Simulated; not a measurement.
## Geometry relaxation of C₂H₅Si (charge −1)

C₂H₅Si, charge −1, SMILES [CH-]=C[SiH3], computed with RKS PBE-D4/6-31G*.

It belongs to a series of runs on one base structure; here: end point B relaxed. Figures and captions count atoms from 1; the log counts them from 0 in places.

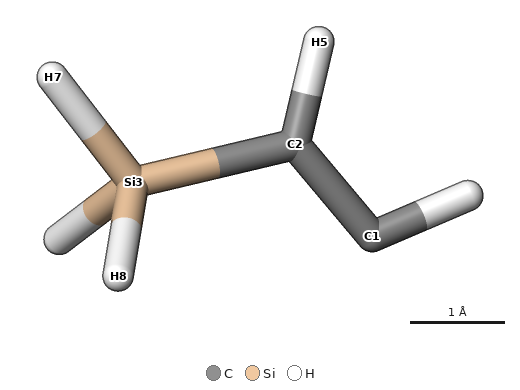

**Figure 1.** The input geometry (stick view, seen at a tilt; atoms are numbered from 1 in the order of the input).

The input
```yaml
crystal:
  periodic: [false, false, false]
  atoms:
    - { symbol: C, position_ang: [-0.98189, -0.1751, -1.51229] }
    - { symbol: C, position_ang: [-0.34512, 0.50551, -0.5265] }
    - { symbol: Si, position_ang: [0.53118, -0.4181, 0.81265] }
    - { symbol: H, position_ang: [-1.46848, 0.55688, -2.2482] }
    - { symbol: H, position_ang: [-0.2869, 1.62737, -0.42589] }
    - { symbol: H, position_ang: [-0.40525, -1.28721, 1.59538] }
    - { symbol: H, position_ang: [1.19615, 0.38204, 1.87858] }
    - { symbol: H, position_ang: [1.5959, -1.37826, 0.40496] }
total_charge: -1
basis:
  gaussian: { orbitals: "6-31G*" }
hamiltonian:
  xc: pbe
  dispersion: d4
relax:
  f_tol: 0.015
  max_steps: 40
```

Run on 1 thread of Arm Neoverse V2, 24 GiB of memory available, shared host.

Command:
```bash
dft run input.yaml --threads 1 --pin off --max-ram 2048MiB --backend cpu --events-out ev --progress --plain --runs-dir out
```

The program's output
```
The last accepted step is kept in [file] (removed where the run ends without a failure and the disk answers)
Engine: dft, aarch64-unknown-linux-gnu
Functional definition: PBE
  parameter kappa = 0.804
  parameter beta = 0.06672455060314922
  exchange = pbe_x(kappa = kappa, mu = beta*pi^2/3)
  correlation = pbe_c(beta = beta)
756 factors; their error is unknown
mean field evaluation 1: about -10019.6419 eV, gradient 3.1e1 eV
mean field evaluation 2: about -9984.4735 eV, gradient 8.9e1 eV
mean field evaluation 4: about -10022.1690 eV, gradient 1.1e1 eV
mean field evaluation 8: about -10022.4917 eV, gradient 1.2e-1 eV
mean field evaluation 16: about -10022.4274 eV, gradient 2.0e-4 eV
mean field -10022.42743440 eV, -368.3174147687 hartree, gradient 3.2e-5 eV, S^2 0.000000; 0 other end points of the search recorded, 0 dependent functions left out
the calculation of the forces begins
reference -10022.42746920 eV, -368.3174160478 hartree; 16, 16 occupied and 43, 43 virtual orbitals, 756 factors
relax step   1: F+E_penalty+E_count = -10022.59703622 eV  Δ(F+E_penalty+E_count) = +0.000e0 eV  max|allowed force component| = 1.306e0 eV/Å  Δτ_max = 0.0000 Å  (27 SCF iters, accepted)
these checks for a lower state are left out or cut short: starts, cluster_reference, orbital_swaps, neighbouring_geometries, increment
756 factors; their error is unknown
mean field -10022.52427677 eV, -368.3209736602 hartree, gradient 5.4e-6 eV, S^2 0.000000; 0 other end points of the search recorded, 0 dependent functions left out
the calculation of the forces begins
reference -10022.52431164 eV, -368.3209749418 hartree; 16, 16 occupied and 43, 43 virtual orbitals, 756 factors
relax step   2: F+E_penalty+E_count = -10022.69427467 eV  Δ(F+E_penalty+E_count) = -9.724e-2 eV  max|allowed force component| = 4.691e-1 eV/Å  Δτ_max = 0.0702 Å  (30 SCF iters, accepted)
these checks for a lower state are left out or cut short: starts, cluster_reference, orbital_swaps, neighbouring_geometries, increment
756 factors; their error is unknown
mean field evaluation 32: about -10022.5384 eV, gradient 7.4e-6 eV
mean field -10022.53843713 eV, -368.3214940440 hartree, gradient 7.4e-6 eV, S^2 0.000000; 0 other end points of the search recorded, 0 dependent functions left out
the calculation of the forces begins
reference -10022.53847203 eV, -368.3214953265 hartree; 16, 16 occupied and 43, 43 virtual orbitals, 756 factors
relax step   3: F+E_penalty+E_count = -10022.70897230 eV  Δ(F+E_penalty+E_count) = -1.470e-2 eV  max|allowed force component| = 2.808e-1 eV/Å  Δτ_max = 0.0733 Å  (29 SCF iters, accepted)
these checks for a lower state are left out or cut short: starts, cluster_reference, orbital_swaps, neighbouring_geometries, increment
756 factors; their error is unknown
mean field -10022.56244412 eV, -368.3223762847 hartree, gradient 1.1e-5 eV, S^2 0.000000; 0 other end points of the search recorded, 0 dependent functions left out
the calculation of the forces begins
reference -10022.56247934 eV, -368.3223775790 hartree; 16, 16 occupied and 43, 43 virtual orbitals, 756 factors
relax step   4: F+E_penalty+E_count = -10022.73461456 eV  Δ(F+E_penalty+E_count) = -2.564e-2 eV  max|allowed force component| = 4.136e-1 eV/Å  Δτ_max = 0.1530 Å  (28 SCF iters, accepted)
these checks for a lower state are left out or cut short: starts, cluster_reference, orbital_swaps, neighbouring_geometries, increment
756 factors; their error is unknown
mean field -10022.57302883 eV, -368.3227652654 hartree, gradient 5.9e-6 eV, S^2 0.000000; 0 other end points of the search recorded, 0 dependent functions left out
the calculation of the forces begins
reference -10022.57306403 eV, -368.3227665592 hartree; 16, 16 occupied and 43, 43 virtual orbitals, 756 factors
relax step   5: F+E_penalty+E_count = -10022.74527379 eV  Δ(F+E_penalty+E_count) = -1.066e-2 eV  max|allowed force component| = 1.681e-1 eV/Å  Δτ_max = 0.0197 Å  (30 SCF iters, accepted)
these checks for a lower state are left out or cut short: starts, cluster_reference, orbital_swaps, neighbouring_geometries, increment
756 factors; their error is unknown
mean field -10022.57805112 eV, -368.3229498314 hartree, gradient 6.2e-6 eV, S^2 0.000000; 0 other end points of the search recorded, 0 dependent functions left out
the calculation of the forces begins
reference -10022.57808645 eV, -368.3229511296 hartree; 16, 16 occupied and 43, 43 virtual orbitals, 756 factors
relax step   6: F+E_penalty+E_count = -10022.75095668 eV  Δ(F+E_penalty+E_count) = -5.683e-3 eV  max|allowed force component| = 1.130e-1 eV/Å  Δτ_max = 0.0560 Å  (29 SCF iters, accepted)
these checks for a lower state are left out or cut short: starts, cluster_reference, orbital_swaps, neighbouring_geometries, increment
756 factors; their error is unknown
mean field -10022.57900171 eV, -368.3229847647 hartree, gradient 6.2e-6 eV, S^2 0.000000; 0 other end points of the search recorded, 0 dependent functions left out
the calculation of the forces begins
reference -10022.57903698 eV, -368.3229860611 hartree; 16, 16 occupied and 43, 43 virtual orbitals, 756 factors
relax step   7: F+E_penalty+E_count = -10022.75242779 eV  Δ(F+E_penalty+E_count) = -1.471e-3 eV  max|allowed force component| = 8.519e-2 eV/Å  Δτ_max = 0.0423 Å  (31 SCF iters, accepted)
these checks for a lower state are left out or cut short: starts, cluster_reference, orbital_swaps, neighbouring_geometries, increment
756 factors; their error is unknown
mean field evaluation 64: about -10022.5790 eV, gradient 7.2e-4 eV
mean field -10022.57900162 eV, -368.3229847614 hartree, gradient 1.1e-5 eV, S^2 0.000000; 0 other end points of the search recorded, 0 dependent functions left out
the calculation of the forces begins
reference -10022.57903690 eV, -368.3229860580 hartree; 16, 16 occupied and 43, 43 virtual orbitals, 756 factors
relax step   8: F+E_penalty+E_count = -10022.75245786 eV  Δ(F+E_penalty+E_count) = -3.007e-5 eV  max|allowed force component| = 7.466e-2 eV/Å  Δτ_max = 0.0051 Å  (23 SCF iters, accepted)
these checks for a lower state are left out or cut short: starts, cluster_reference, orbital_swaps, neighbouring_geometries, increment
756 factors; their error is unknown
mean field -10022.57909265 eV, -368.3229881067 hartree, gradient 6.5e-6 eV, S^2 0.000000; 0 other end points of the search recorded, 0 dependent functions left out
the calculation of the forces begins
reference -10022.57912792 eV, -368.3229894031 hartree; 16, 16 occupied and 43, 43 virtual orbitals, 756 factors
relax step   9: F+E_penalty+E_count = -10022.75236710 eV  Δ(F+E_penalty+E_count) = +9.076e-5 eV  max|allowed force component| = 1.174e-1 eV/Å  Δτ_max = 0.0264 Å  (31 SCF iters, rejected (line search))
these checks for a lower state are left out or cut short: starts, cluster_reference, orbital_swaps, neighbouring_geometries, increment
756 factors; their error is unknown
mean field -10022.57933258 eV, -368.3229969242 hartree, gradient 6.3e-6 eV, S^2 0.000000; 0 other end points of the search recorded, 0 dependent functions left out
the calculation of the forces begins
reference -10022.57936789 eV, -368.3229982216 hartree; 16, 16 occupied and 43, 43 virtual orbitals, 756 factors
relax step  10: F+E_penalty+E_count = -10022.75265212 eV  Δ(F+E_penalty+E_count) = -1.943e-4 eV  max|allowed force component| = 7.669e-2 eV/Å  Δτ_max = 0.0132 Å  (31 SCF iters, accepted)
these checks for a lower state are left out or cut short: starts, cluster_reference, orbital_swaps, neighbouring_geometries, increment
756 factors; their error is unknown
mean field -10022.57958780 eV, -368.3230063033 hartree, gradient 6.3e-6 eV, S^2 0.000000; 0 other end points of the search recorded, 0 dependent functions left out
the calculation of the forces begins
reference -10022.57962307 eV, -368.3230075995 hartree; 16, 16 occupied and 43, 43 virtual orbitals, 756 factors
relax step  11: F+E_penalty+E_count = -10022.75296064 eV  Δ(F+E_penalty+E_count) = -3.085e-4 eV  max|allowed force component| = 2.746e-2 eV/Å  Δτ_max = 0.0110 Å  (32 SCF iters, accepted)
these checks for a lower state are left out or cut short: starts, cluster_reference, orbital_swaps, neighbouring_geometries, increment
756 factors; their error is unknown
mean field -10022.57972306 eV, -368.3230112739 hartree, gradient 1.5e-5 eV, S^2 0.000000; 0 other end points of the search recorded, 0 dependent functions left out
the calculation of the forces begins
reference -10022.57975834 eV, -368.3230125703 hartree; 16, 16 occupied and 43, 43 virtual orbitals, 756 factors
relax step  12: F+E_penalty+E_count = -10022.75308399 eV  Δ(F+E_penalty+E_count) = -1.234e-4 eV  max|allowed force component| = 2.885e-3 eV/Å  Δτ_max = 0.0035 Å  (23 SCF iters, accepted)
756 factors; their error is unknown
mean field evaluation 96: about -10020.3331 eV, gradient 2.8e1 eV
```

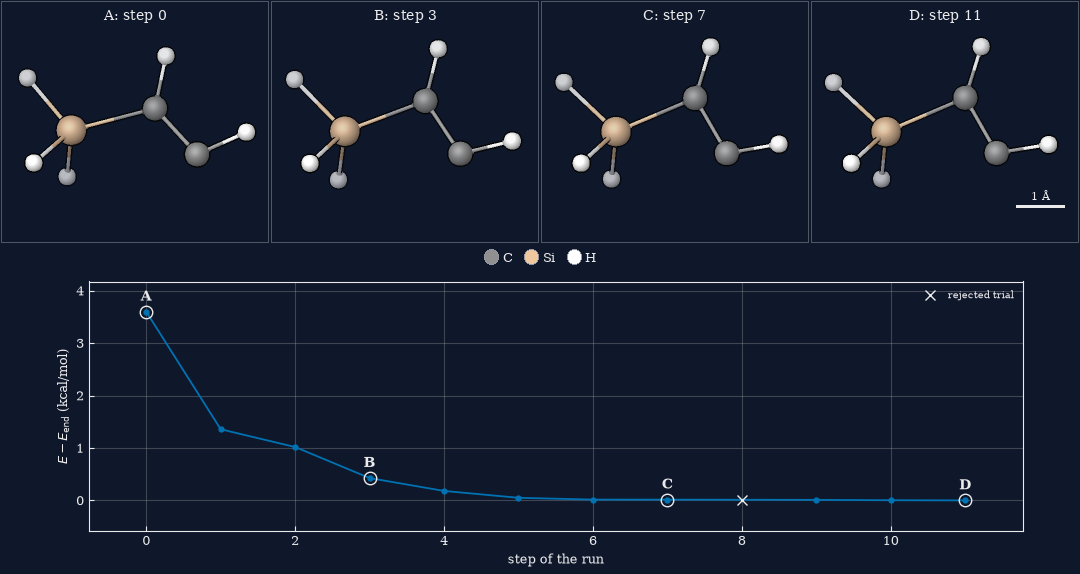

**Figure 2.** Frames of the relaxation (ball-and-stick view, seen at a tilt) above the curves, on which the letters mark them (the first geometry is step 0 here and step 1 in the log).

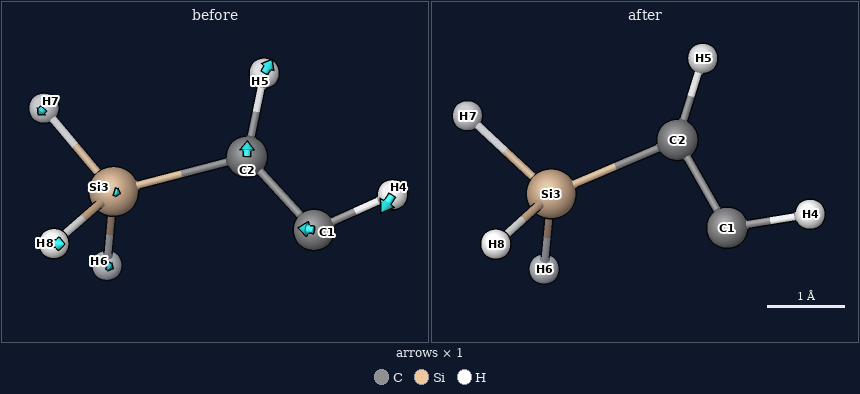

**Figure 3.** Before (left) and after (right) the relaxation, at one scale (ball-and-stick view, seen at a tilt). The teal arrows give the displacements, at true length. Over 11 geometry steps the energy falls by 3.60 kcal/mol. Largest force component: 1.3 eV/Å at the start, 0.0029 eV/Å at the end. The line search rejected the trial step at point 8 (counted from 0) and went back. H4 moves most after the best rigid fit: 0.30 Å. By element the largest moves are H 0.30 Å, C 0.23 Å, Si 0.10 Å. Among the contacts that change: Si3–H7 1.490 → 1.568 Å, Si3–H8 1.491 → 1.517 Å, Si3–H6 1.498 → 1.517 Å, C2–Si3 1.848 → 1.836 Å. Among the angles that change: C1–C2–Si3 119.9° → 98.9°, Si3–C2–H5 114.1° → 128.6°, C1–C2–H5 126.0° → 132.5°. (Atoms are counted from 1 in the order of the input.)

```
mean field -10022.57972306 eV, -368.3230112739 hartree, gradient 1.5e-5 eV, S^2 0.000000; 1 other end points of the search recorded, 0 dependent functions left out
the calculation of the forces begins
reference -10022.57975834 eV, -368.3230125703 hartree; 16, 16 occupied and 43, 43 virtual orbitals, 756 factors
Total energy: -10022.75311926 eV, -368.3293834669 hartree
Atom 0 at    -0.863331    -0.208627    -1.315109 Å, force     0.000082     0.001265     0.000326 eV/Å
Atom 1 at    -0.309528     0.720377    -0.476802 Å, force    -0.000068    -0.002885     0.001068 eV/Å
Atom 2 at     0.450803    -0.418072     0.746193 Å, force     0.001903    -0.001240     0.001750 eV/Å
Atom 3 at    -1.413924     0.261876    -2.189782 Å, force     0.000312    -0.000175    -0.000043 eV/Å
Atom 4 at    -0.297275     1.842245    -0.490791 Å, force    -0.000477     0.001982    -0.000757 eV/Å
Atom 5 at    -0.491698    -1.305695     1.537367 Å, force     0.000260     0.000470    -0.001105 eV/Å
Atom 6 at     1.220017     0.264643     1.929352 Å, force    -0.000841     0.000663    -0.000927 eV/Å
Atom 7 at     1.540526    -1.343617     0.238262 Å, force    -0.001172    -0.000080    -0.000312 eV/Å
Dipole moment:     0.161437     0.285717     0.244134 e Å
```

Trajectory as extended XYZ (Å, eV, eV/Å), 12 frames, from step=1 to step=12
```
8
Properties=species:S:1:pos:R:3:forces:R:3 step=1 energy=-10022.59704
C    -0.9819   -0.1751   -1.5123   -0.2706  -0.8822  -0.4918
C    -0.3451    0.5055   -0.5265    0.2915   1.3057   0.1890
Si    0.5312   -0.4181    0.8126   -0.8692  -0.5040  -0.6949
H    -1.4685    0.5569   -2.2482    0.1421  -0.0415   0.2705
H    -0.2869    1.6274   -0.4259    0.0813   0.1362   0.0990
H    -0.4052   -1.2872    1.5954   -0.1183  -0.2624   0.3341
H     1.1962    0.3820    1.8786    0.3210   0.5240   0.4421
H     1.5959   -1.3783    0.4050    0.4221  -0.2757  -0.1478
8
Properties=species:S:1:pos:R:3:forces:R:3 step=2 energy=-10022.69427
C    -0.9537   -0.1835   -1.5064   -0.1714  -0.3404  -0.0190
C    -0.3215    0.5467   -0.5377    0.0915   0.4691   0.2047
Si    0.4854   -0.4509    0.8001   -0.1811  -0.0266  -0.4478
H    -1.4744    0.5377   -2.2206    0.1135  -0.0426  -0.0392
H    -0.2655    1.6714   -0.4314    0.0053  -0.0607   0.0704
H    -0.4105   -1.3387    1.6429   -0.0338  -0.0314   0.0237
H     1.1723    0.4122    1.8487    0.1169   0.1403   0.2402
H     1.6034   -1.3818    0.3832    0.0592  -0.1076  -0.0329
8
Properties=species:S:1:pos:R:3:forces:R:3 step=3 energy=-10022.70897
C    -0.9821   -0.1973   -1.4567    0.2808   0.1570  -0.0607
C    -0.3341    0.5801   -0.5230   -0.1295   0.0058   0.1667
Si    0.4802   -0.4512    0.7829   -0.1287   0.0798  -0.0527
H    -1.4170    0.5033   -2.2507   -0.1258  -0.1413   0.1073
H    -0.2781    1.7047   -0.4214    0.1031  -0.1187  -0.1051
H    -0.4090   -1.3443    1.6411    0.0220   0.0252  -0.0683
H     1.1806    0.4167    1.8554    0.0469  -0.0816   0.0183
H     1.5951   -1.3988    0.3511   -0.0689   0.0738  -0.0055
8
Properties=species:S:1:pos:R:3:forces:R:3 step=4 energy=-10022.73461
C    -0.8981   -0.2028   -1.3955   -0.0999   0.0966   0.2390
C    -0.3318    0.6583   -0.4825   -0.0774   0.0425  -0.4136
Si    0.4562   -0.4156    0.7820    0.1397  -0.1695  -0.0454
H    -1.4451    0.3536   -2.2355    0.2426  -0.0101   0.1778
H    -0.2583    1.7803   -0.4648   -0.1130   0.0053   0.0459
H    -0.4482   -1.3424    1.5750   -0.0324   0.0712   0.0348
H     1.2214    0.3342    1.9221   -0.0917  -0.0548  -0.0613
H     1.5395   -1.3526    0.2779    0.0322   0.0187   0.0230
8
Properties=species:S:1:pos:R:3:forces:R:3 step=5 energy=-10022.74527
C    -0.9104   -0.2089   -1.3872    0.0028   0.1485   0.0728
C    -0.3266    0.6548   -0.4909   -0.0698   0.0219  -0.1681
Si    0.4613   -0.4232    0.7730    0.0423  -0.0656  -0.0027
H    -1.4323    0.3665   -2.2278    0.1012  -0.0758   0.1304
H    -0.2711    1.7781   -0.4644   -0.0388  -0.0278  -0.0070
H    -0.4538   -1.3282    1.5797   -0.0039   0.0201  -0.0117
H     1.2123    0.3276    1.9149   -0.0277  -0.0211  -0.0236
H     1.5562   -1.3536    0.2814   -0.0061  -0.0002   0.0100
8
Properties=species:S:1:pos:R:3:forces:R:3 step=6 energy=-10022.75096
C    -0.8863   -0.2091   -1.3479   -0.0239   0.1130   0.0023
C    -0.3165    0.6901   -0.4821   -0.0431  -0.0452  -0.0983
Si    0.4559   -0.4233    0.7598    0.0054   0.0335  -0.0326
H    -1.4251    0.3142   -2.2090    0.0801  -0.0620   0.1068
H    -0.2828    1.8132   -0.4809   -0.0112  -0.0214   0.0150
H    -0.4715   -1.3204    1.5574   -0.0137   0.0048  -0.0029
H     1.2129    0.2976    1.9201    0.0022  -0.0142   0.0140
H     1.5490   -1.3493    0.2612    0.0041  -0.0085  -0.0043
8
Properties=species:S:1:pos:R:3:forces:R:3 step=7 energy=-10022.75243
C    -0.8693   -0.2122   -1.3202   -0.0186   0.0852  -0.0427
C    -0.3075    0.7103   -0.4774   -0.0657   0.0561  -0.0849
Si    0.4521   -0.4176    0.7480    0.0347  -0.0704   0.0540
H    -1.4176    0.2767   -2.1910    0.0348  -0.0477   0.0566
H    -0.2916    1.8328   -0.4876   -0.0013  -0.0150  -0.0065
H    -0.4881   -1.3081    1.5375   -0.0034  -0.0042   0.0098
H     1.2149    0.2744    1.9261    0.0093   0.0040   0.0127
H     1.5426   -1.3432    0.2433    0.0101  -0.0080   0.0010
8
Properties=species:S:1:pos:R:3:forces:R:3 step=8 energy=-10022.75246
C    -0.8685   -0.2116   -1.3190   -0.0115   0.0747  -0.0307
C    -0.3079    0.7120   -0.4771   -0.0559   0.0356  -0.0695
Si    0.4512   -0.4173    0.7473    0.0330  -0.0709   0.0460
H    -1.4171    0.2717   -2.1916    0.0272  -0.0297   0.0452
H    -0.2893    1.8340   -0.4838   -0.0127   0.0019  -0.0239
H    -0.4887   -1.3079    1.5368   -0.0049  -0.0048   0.0127
H     1.2147    0.2749    1.9249    0.0116   0.0024   0.0174
H     1.5412   -1.3427    0.2414    0.0131  -0.0090   0.0028
8
Properties=species:S:1:pos:R:3:forces:R:3 step=9 energy=-10022.75237 accepted=F
C    -0.8592   -0.2085   -1.3075    0.0082   0.0321   0.0017
C    -0.3080    0.7310   -0.4792    0.0520  -0.1174   0.0929
Si    0.4522   -0.4176    0.7449   -0.0625   0.0821  -0.0788
H    -1.4155    0.2492   -2.1852   -0.0018  -0.0046  -0.0036
H    -0.3012    1.8525   -0.4981    0.0033  -0.0021  -0.0015
H    -0.4959   -1.3031    1.5312    0.0005  -0.0022   0.0008
H     1.2217    0.2523    1.9365    0.0015   0.0101  -0.0049
H     1.5415   -1.3427    0.2360   -0.0013   0.0020  -0.0066
8
Properties=species:S:1:pos:R:3:forces:R:3 step=10 energy=-10022.75265
C    -0.8675   -0.2049   -1.3162    0.0231  -0.0767   0.0069
C    -0.3122    0.7182   -0.4729   -0.0384   0.0395  -0.0694
Si    0.4518   -0.4181    0.7481   -0.0096  -0.0218   0.0095
H    -1.4108    0.2638   -2.1965    0.0022   0.0282   0.0290
H    -0.2985    1.8395   -0.4916    0.0199   0.0245   0.0246
H    -0.4891   -1.3062    1.5402   -0.0014  -0.0018   0.0006
H     1.2220    0.2657    1.9289    0.0027   0.0044  -0.0001
H     1.5399   -1.3449    0.2388    0.0015   0.0038  -0.0012
8
Properties=species:S:1:pos:R:3:forces:R:3 step=11 energy=-10022.75296
C    -0.8599   -0.2085   -1.3150   -0.0275  -0.0133   0.0122
C    -0.3094    0.7215   -0.4764    0.0253   0.0014   0.0102
Si    0.4493   -0.4191    0.7462    0.0163   0.0181  -0.0152
H    -1.4151    0.2607   -2.1867    0.0059   0.0003  -0.0225
H    -0.2969    1.8434   -0.4929   -0.0090  -0.0009   0.0104
H    -0.4933   -1.3067    1.5373    0.0010   0.0017  -0.0014
H     1.2200    0.2640    1.9285   -0.0056  -0.0030   0.0052
H     1.5409   -1.3423    0.2377   -0.0065  -0.0043   0.0011
8
Properties=species:S:1:pos:R:3:forces:R:3 step=12 energy=-10022.75308
C    -0.8633   -0.2086   -1.3151    0.0001   0.0013   0.0003
C    -0.3095    0.7204   -0.4768   -0.0001  -0.0029   0.0011
Si    0.4508   -0.4181    0.7462    0.0019  -0.0012   0.0018
H    -1.4139    0.2619   -2.1898    0.0003  -0.0002   0.0000
H    -0.2973    1.8422   -0.4908   -0.0005   0.0020  -0.0008
H    -0.4917   -1.3057    1.5374    0.0003   0.0005  -0.0011
H     1.2200    0.2646    1.9294   -0.0008   0.0007  -0.0009
H     1.5405   -1.3436    0.2383   -0.0012  -0.0001  -0.0003
```

Key numbers

| quantity | value |
| --- | --- |
| outcome | converged |
| total energy | −10022.7531 eV |
| mean-field energy | −10022.5798 eV |
| largest force (length of the vector) at the end | 0.003 eV/Å |
| wall time | 17 s |
| peak memory | 0.11 GiB |
